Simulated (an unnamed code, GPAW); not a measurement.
# 1T-FeI2 under 1T-HfSe2, AA: simulated STM images, part 2 of 3

What would a tunnelling microscope show on 1T-FeI2 under 1T-HfSe2, AA?

GPAW 26.7.0 and the unnamed code; unnamed-code plane waves; layer without images along its normal, relaxation of atoms and in-plane cell, with D3(BJ) dispersion (the session's first sound run).

So far: The starting structure; Relaxation.

## 2. Relaxation (continued)

Site moment by atom:

| atom | site moment (μB) |
| --- | --- |
| I1 | 0.17 |
| Fe2 | 3.38 |
| I3 | 0.17 |
| Se4 | 0.00 |
| Hf5 | 0.00 |
| Se6 | 0.00 |

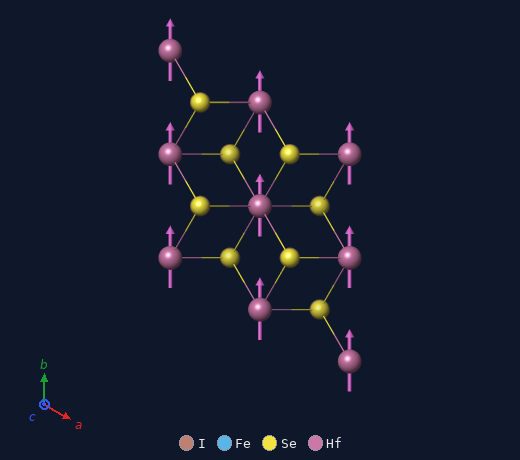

Site moment as arrows, the longest 3.38 μB. Up and down stand for the sign. Arrows give size and sign along the axis of quantisation, drawn up and down the page. Fe lies hidden behind other atoms in this view. 2×2×1 cells are drawn. Some periodic images of atoms are drawn too.

The relaxation lowered the energy of the cell by 0.456 eV.

## 3. The slab's potential

The work function is the vacuum plateau of the electrostatic potential less the Fermi level; a dipole layer lets the two faces have plateaus of their own.

This step: GPAW, PAW setups; slab in vacuum (GPAW 26.7.0).

The cell differs from the one that the last finished run ended in (c 43.584 → 27.651 Å).

File run.py:

```python
import json
import numpy as np
from ase import Atoms
from ase.dft.stm import STM
from gpaw import GPAW, PW

slab = Atoms(
    ['I', 'Fe', 'I', 'Se', 'Hf', 'Se'],
    positions=[
        [1.90743, 1.10126, 9.00000],
        [0.00000, 0.00000, 10.67767],
        [0.00000, 2.20251, 12.34362],
        [1.90743, 1.10126, 15.55315],
        [-0.00000, -0.00000, 17.10321],
        [0.00000, 2.20251, 18.65099]],
    cell=[[3.81487, 0.0, 0.0], [-1.90743, 3.30377, 0.0], [0.0, 0.0, 27.651]],
    pbc=[True, True, False],
    magmoms=[0.0, 4.0, 0.0, 0.0, 0.0, 0.0])

slab.calc = GPAW(mode=PW(400), xc='PBE', kpts={'size': (9, 9, 1), 'gamma': True},
                 occupations={'name': 'fermi-dirac', 'width': 0.05}, nbands='140%',
                 convergence={'density': 1e-05}, maxiter=200,
                 poissonsolver={'dipolelayer': 'xy'},
                 symmetry={'tolerance': 1e-3}, txt='slab.txt')
result = {}
energy = slab.get_potential_energy()
fermi = slab.calc.get_fermi_level()
v = slab.calc.get_electrostatic_potential().mean((0, 1)) - fermi
n = slab.calc.get_pseudo_density().mean((0, 1))
L = slab.cell[2, 2]
z = np.arange(len(v)) * L / len(v)
low, high = slab.positions[:, 2].min(), slab.positions[:, 2].max()
below, above = np.interp([low - 6.8, high + 6.8], z, v)
slopes = [np.interp(x, z, np.gradient(v, z)) for x in (low - 6.8, high + 6.8)]
eps = np.array([[slab.calc.get_eigenvalues(k, s) for k in range(len(slab.calc.get_ibz_k_points()))]
                for s in range(slab.calc.get_number_of_spins())]) - fermi
top, bottom = eps[eps < 0].max(), eps[eps > 0].min()
dipole = slab.get_dipole_moment()[2]
print(f'energy {energy:.4f} eV, Fermi level {fermi:.4f} eV, dipole {dipole:.5f} e A')
print(f'potential 6.8 A off the faces, from the Fermi level: lower {below:.4f} eV, upper {above:.4f} eV')
print(f'slope of the potential there: lower {slopes[0]:.5f}, upper {slopes[1]:.5f} eV/A')
print(f'nearest levels on the mesh: {top:.4f} and {bottom:.4f} eV')
print('magnetic moment', round(slab.get_magnetic_moment(), 3))
result.update(energy=energy, fermi=fermi, dipole=dipole, below=below, above=above, slopes=slopes, edges=[top, bottom],
              z=z.tolist(), v=v.tolist(), n=n.tolist(), positions=slab.positions.tolist(),
              forces=slab.get_forces(apply_constraint=False).tolist(), moments=slab.get_magnetic_moments().tolist())

# Images need the states of the whole zone, up to time reversal
slab.calc = slab.calc.fixed_density(symmetry={'point_group': False}, txt='states.txt',
                                    convergence={'bands': 'CBM+0.8'})
stm = STM(slab)
result['stm'] = []
for bias in [-0.5, 0.5]:
    height = high + 3.0
    current = stm.get_averaged_current(bias, height)
    x, y, h = stm.scan(bias, current)
    i, f = divmod(height / L * stm.ldos.shape[2], 1)
    I = abs((1 - f) * stm.ldos[:, :, int(i)] + f * stm.ldos[:, :, int(i) + 1])
    print(f'bias {bias} V: mean current at 3.0 A {current:.4e}, corrugation {np.ptp(h):.4f} A')
    result['stm'].append(dict(bias=bias, current=current, h=(h - high).tolist(), I=I.tolist()))
json.dump(result, open('result.json', 'w'))
```

Launch:

```
$ OMP_NUM_THREADS=1 OPENBLAS_NUM_THREADS=1 python run.py
```

Numbers of over 12 decimals in the logs are rounded to 6 here.

The log of the run:

```text
energy -30.5246 eV, Fermi level 0.1992 eV, dipole -0.02282 e A
potential 6.8 A off the faces, from the Fermi level: lower 4.6894 eV, upper 5.0218 eV
slope of the potential there: lower -0.00003, upper 0.00004 eV/A
nearest levels on the mesh: -0.0165 and 0.0094 eV
magnetic moment -4.01
bias -0.5 V: mean current at 3.0 A 1.2972e-07, corrugation 0.8589 A
bias 0.5 V: mean current at 3.0 A 1.1164e-05, corrugation 0.7202 A
```

This step gave:

```
dipole along the normal                    : -0.02282 e·Å
levels nearest the Fermi level on the mesh : -0.01649, 0.009389 eV from the Fermi level
upper work function                        : 5.022 eV
lower work function                        : 4.689 eV
site moments                               : -0.1485, -3.272, -0.1496, -0.002176, -0.004716, -0.001230 μB
corrugation -0.5                           : 0.8589 Å
corrugation 0.5                            : 0.7202 Å
sum of the site moments                    : -3.578 μB
```

The electrostatic potential energy of an electron (without an applied field's), less the Fermi level, planar mean oscillates, so the rows of the table below give means over windows of 2.5 Å about each position, cut where the curve ends. Its maxima inside the range that stand out by 2 % of the span (Å: eV): 9.9: -2.92, 11.3: -3.10, 14.0: 4.01, 16.3: -5.95, 17.9: -5.86. Its minima: 9.0: -18.1, 10.7: -9.19, 12.3: -18.2, 15.6: -14.9, 17.1: -16.1, 18.6: -14.7.

Table of electrostatic potential energy of an electron (without an applied field's), less the Fermi level, planar mean by z; means over each step:

| z (Å) | electrostatic potential energy of an electron (without an applied field's), less the Fermi level, planar mean (eV) |
| --- | --- |
| 0.0 | 4.71 |
| 2.5 | 4.69 |
| 5.0 | 4.69 |
| 7.5 | 1.31 |
| 10.0 | -8.65 |
| 12.5 | -6.72 |
| 15.0 | -3.59 |
| 17.5 | -10.7 |
| 20.0 | 1.59 |
| 22.5 | 5.02 |
| 25.0 | 5.02 |
| 27.5 | 5.01 |

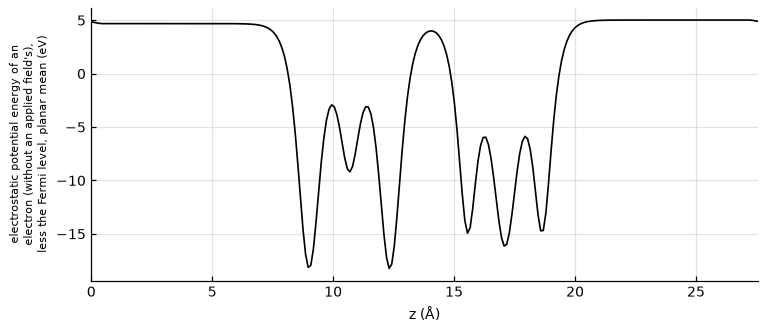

Electrostatic potential energy of an electron (without an applied field's), less the Fermi level, planar mean against z.

The pseudo valence density, planar mean oscillates, so the rows of the table below give means over windows of 2.5 Å about each position, cut where the curve ends. Its maxima inside the range that stand out by 2 % of the span (Å: e/Å³): 8.4: 0.294, 9.5: 0.351, 10.6: 0.646, 11.9: 0.347, 12.7: 0.295, 15.1: 0.298, 17.1: 0.840, 19.0: 0.301. Its minima: 9.1: 0.163, 9.9: 0.293, 11.4: 0.300, 12.3: 0.153, 14.0: 0.0429, 15.6: 0.181, 18.6: 0.202.

Table of pseudo valence density, planar mean by z; means over each step:

| z (Å) | pseudo valence density, planar mean (e/Å³) |
| --- | --- |
| 2.5 | 0 |
| 5.0 | 1.3e-4 |
| 7.5 | 0.0929 |
| 10.0 | 0.366 |
| 12.5 | 0.234 |
| 15.0 | 0.196 |
| 17.5 | 0.478 |
| 20.0 | 0.0934 |
| 22.5 | 1.2e-4 |
| 25.0 | 0 |

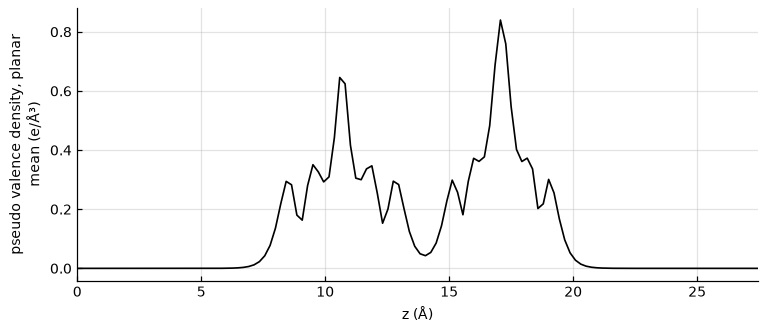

Pseudo valence density, planar mean, plotted against z.

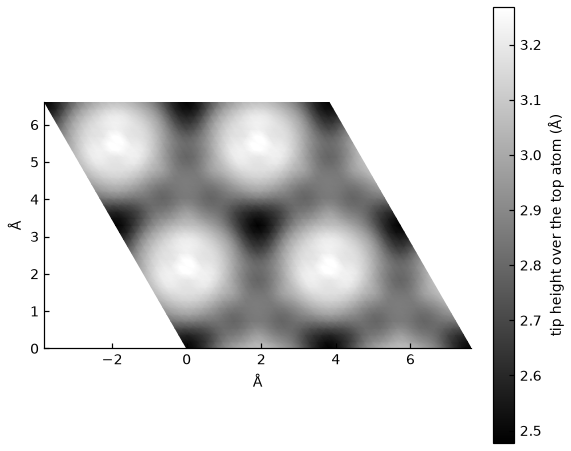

Tip height over the top atom over a1 and a2. Sample bias -0.5 V, constant current at the mean current 3.0 Å over the top atom. The cell is repeated, with its origin at the lower left corner.

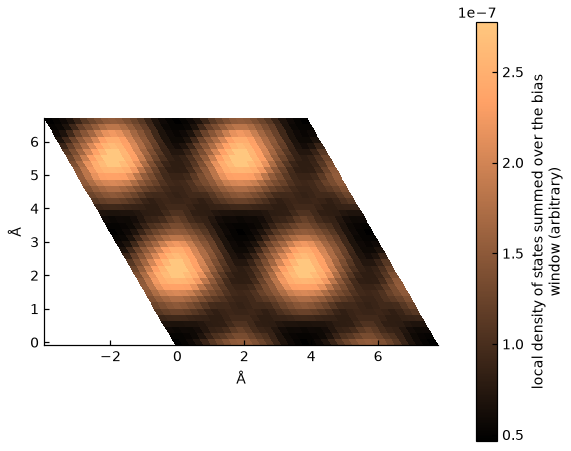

Local density of states summed over the bias window over a1 and a2. Sample bias -0.5 V, constant height 3.0 Å over the top atom. The cell is repeated, with its origin at the lower left corner.

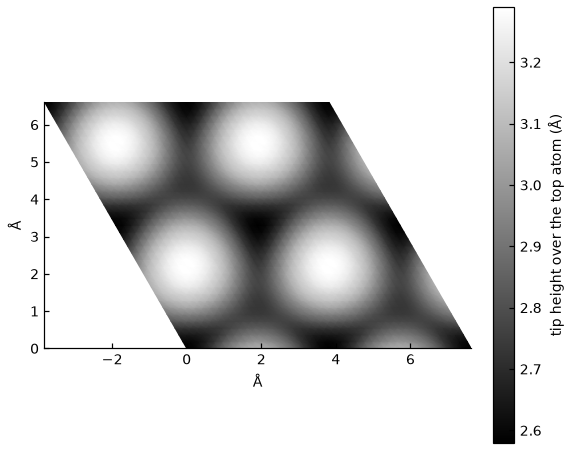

Tip height over the top atom over a1 and a2. Sample bias 0.5 V, constant current at the mean current 3.0 Å over the top atom. The cell is repeated, with its origin at the lower left corner.

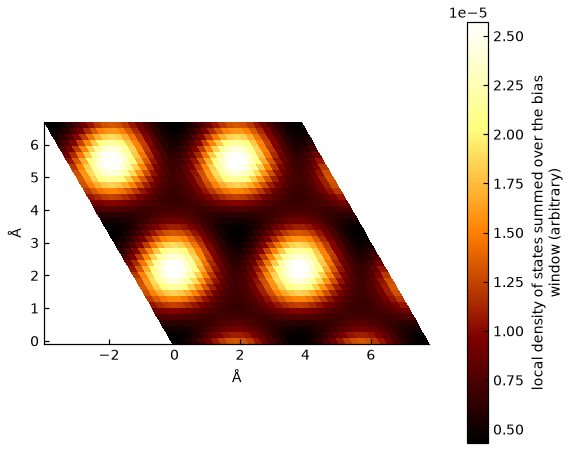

Local density of states summed over the bias window over a1 and a2. Sample bias 0.5 V, constant height 3.0 Å over the top atom. The cell is repeated, with its origin at the lower left corner.

Site moment by atom:

| atom | site moment (μB) |
| --- | --- |
| I1 | -0.15 |
| Fe2 | -3.27 |
| I3 | -0.15 |
| Se4 | 0.00 |
| Hf5 | 0.00 |
| Se6 | 0.00 |

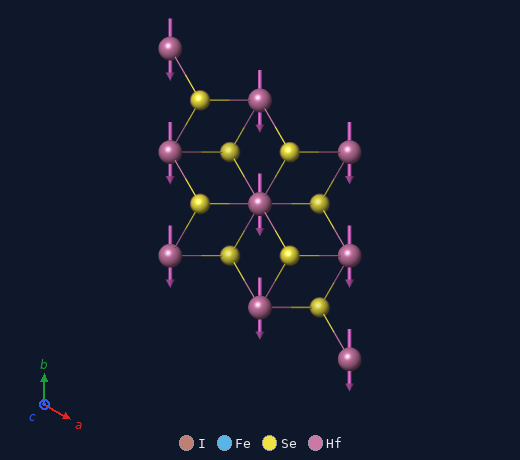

Site moment as arrows, the longest 3.27 μB. Up and down stand for the sign. Arrows give size and sign along the axis of quantisation, drawn up and down the page. Fe lies hidden behind other atoms in this view. 2×2×1 cells are drawn. Some periodic images of atoms are drawn too.

Force by atom:

| atom | x (eV/Å) | y (eV/Å) | z (eV/Å) | size |
| --- | --- | --- | --- | --- |
| I1 | 0.000 | 0.000 | -0.159 | 0.159 |
| Fe2 | 0.000 | 0.000 | -0.028 | 0.028 |
| I3 | 0.000 | 0.000 | 0.026 | 0.026 |
| Se4 | 0.000 | 0.000 | 0.010 | 0.010 |
| Hf5 | 0.000 | 0.000 | 0.060 | 0.060 |
| Se6 | 0.000 | 0.000 | 0.091 | 0.091 |

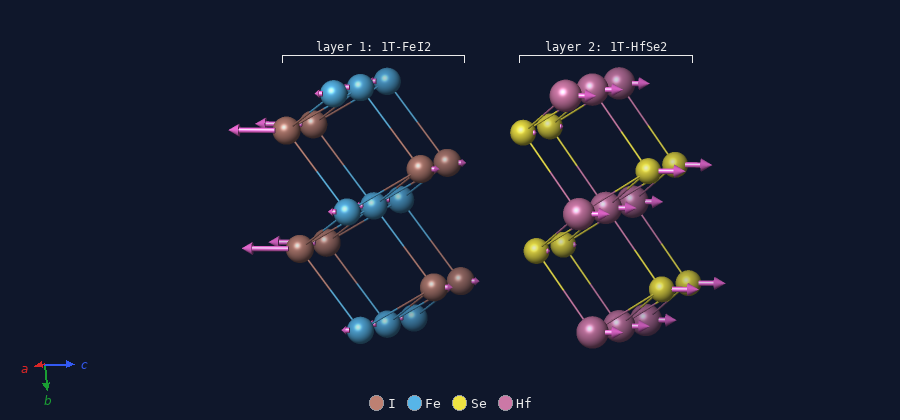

Force as arrows, the longest 0.159 eV/Å. 2×2×1 cells are drawn. Some periodic images of atoms are drawn too.

The potential is flat to 3.6e-5 eV/Å where it is read, so the vacuum is wide enough. The geometry is the other program's minimum (found with a dispersion term); here the largest force on a free atom is 0.16 eV/Å.

(Continued in part 3 of 3.)

[Logs are printed without paths, hosts, clocks, repeated set-up lines and the standing remarks that a program may print on its own settings, such as how far it seeks lower states.]

[Hosts, paths, dates, database ids (printed as entryN), source tags and the programs' standing remarks are cut or masked in the printed files.]
